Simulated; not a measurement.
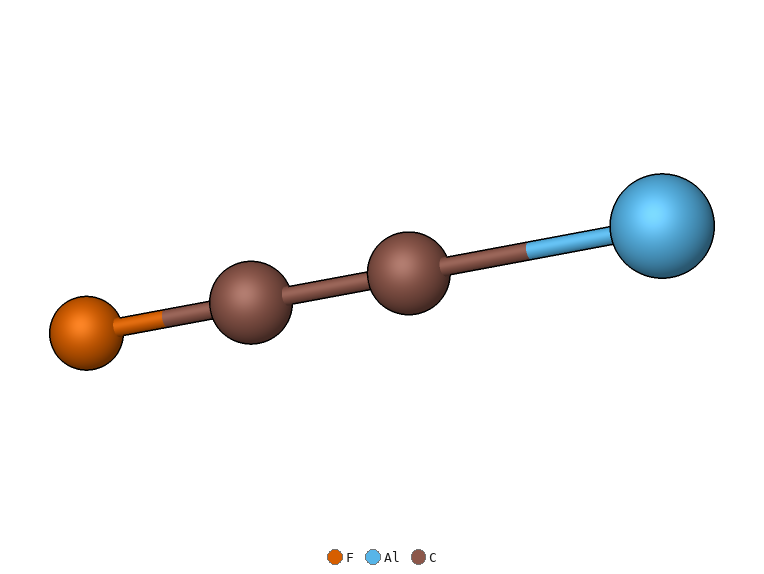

The computed structure is the end point of a PBE0-D4/def2-TZVP optimisation. No frequency run is at hand to confirm it as a minimum. Method: RKS PBE0-D4/def2-TZVPP.

> Give the LUMO energy (Kohn–Sham orbital) at this level.

−1.76 eV.

> Give the HOMO energy (Kohn–Sham orbital) at this level.

−6.40 eV.

The PBE0-D4/def2-TZVPP run behind this (4 atoms in its input) took 2 s of wall time on 2 threads of Intel Xeon Platinum 8259CL. The host was shared, so the time is rough. The program was a development build.
